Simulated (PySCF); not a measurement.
## Electronic structure of C4H16N2OSi2 in real space

```yaml
atoms:
  - { symbol: C, position_ang: [3.1694, 1.0216, -0.8538] }
  - { symbol: N, position_ang: [1.7313, 1.0538, -0.8975] }
  - { symbol: Si, position_ang: [0.7803, 0.2180, 0.2804] }
  - { symbol: N, position_ang: [0.7123, 1.0381, 1.8101] }
  - { symbol: Si, position_ang: [1.4130, -1.9399, 0.7798] }
  - { symbol: O, position_ang: [-0.6702, 0.3670, -0.4400] }
  - { symbol: C, position_ang: [-1.9138, 0.0679, 0.1302] }
  - { symbol: C, position_ang: [-2.3010, -1.3751, -0.1850] }
  - { symbol: C, position_ang: [-2.9426, 1.0486, -0.4266] }
  - { symbol: H, position_ang: [3.5913, 0.0822, -1.2345] }
  - { symbol: H, position_ang: [3.4893, 1.1347, 0.1808] }
  - { symbol: H, position_ang: [3.5845, 1.8466, -1.4360] }
  - { symbol: H, position_ang: [1.3828, 1.0512, -1.8442] }
  - { symbol: H, position_ang: [1.5316, 1.0594, 2.3947] }
  - { symbol: H, position_ang: [0.2608, 1.9407, 1.8384] }
  - { symbol: H, position_ang: [1.2570, -2.8769, -0.3449] }
  - { symbol: H, position_ang: [2.8322, -2.0338, 1.1559] }
  - { symbol: H, position_ang: [0.6706, -2.5623, 1.8873] }
  - { symbol: H, position_ang: [-1.8475, 0.1930, 1.2197] }
  - { symbol: H, position_ang: [-2.3236, -1.5196, -1.2627] }
  - { symbol: H, position_ang: [-1.5713, -2.0589, 0.2420] }
  - { symbol: H, position_ang: [-3.2824, -1.5994, 0.2245] }
  - { symbol: H, position_ang: [-3.0159, 0.9301, -1.5050] }
  - { symbol: H, position_ang: [-2.6331, 2.0680, -0.2115] }
  - { symbol: H, position_ang: [-3.9161, 0.8692, 0.0215] }
```

Geometry: GFN2-xTB.

These are results of PBE0/pcSseg-1, SCF density, gas phase, non-relativistic in PySCF, not measurements.

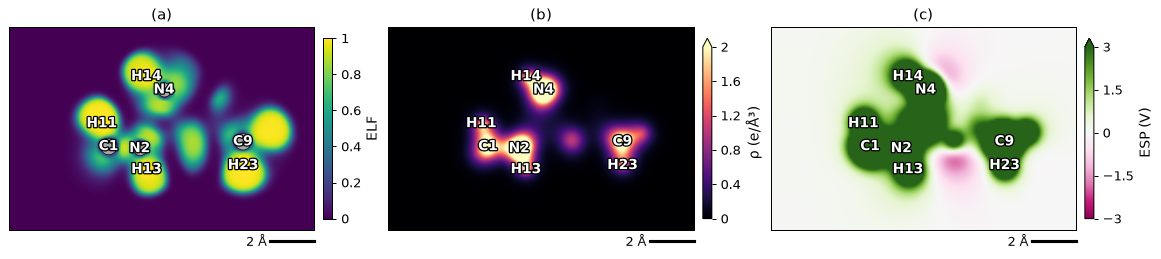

Figure 1. (a) electron localisation function; (b) electron density; (c) molecular electrostatic potential on the plane of atoms C1, N2 and H13. Grey discs cover the atomic cores in the ELF map.

Q: Interpret the plot.

A: The section cuts through C, N and H sites.
C–N (1.44 Å): the density is about 1.9 e/Å³ at the midpoint; the ELF peaks at about 0.90 between the atoms, as expected for localised, covalent bonding.
N–H (1.01 Å): ρ at the midpoint is about 2.8 e/Å³; the ELF climbs to about 1 towards the hydrogen, as it does in any bond to H (an ordinary covalent bond to hydrogen).
The ELF also peaks beside O6, away from the bonds: lone-pair regions.
In this plane, outside the dense part of the molecule, the potential is most negative (−1.8 V) near O6, which lies off the plane.

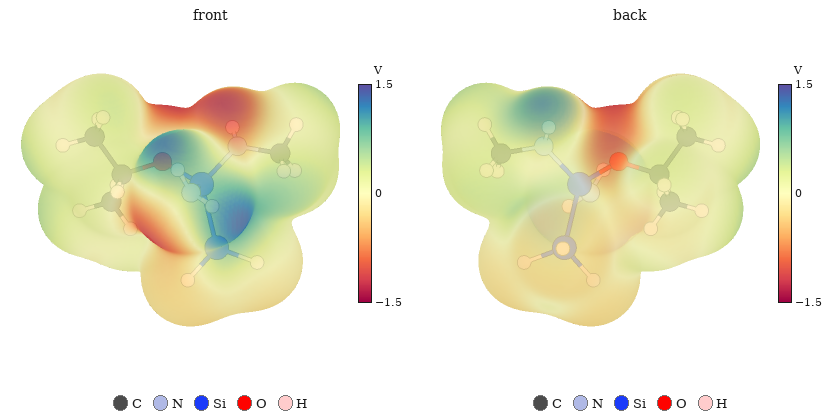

Figure 2. The molecular electrostatic potential painted on the density surface at 0.001 e/bohr³, seen from the front and from behind; the colour scale runs from red (negative) to blue (positive).

Q: Which sites attract a positive test charge, and which a negative one?

A: A positive charge is drawn to the negative regions and a negative charge to the positive ones. The most negative region (about −1.2 V, or −28 kcal/mol for a unit charge) lies over N2, N4 and O6, the most positive (about +1.3 V, or +30 kcal/mol for a unit charge) over H14.

The PBE0/pcSseg-1 NMR shielding run behind this (25 atoms in its input) needed 82 s (wall time) on one thread of Arm Neoverse V1, with a peak memory of 1.1 GiB. The host was shared, so the time is rough.
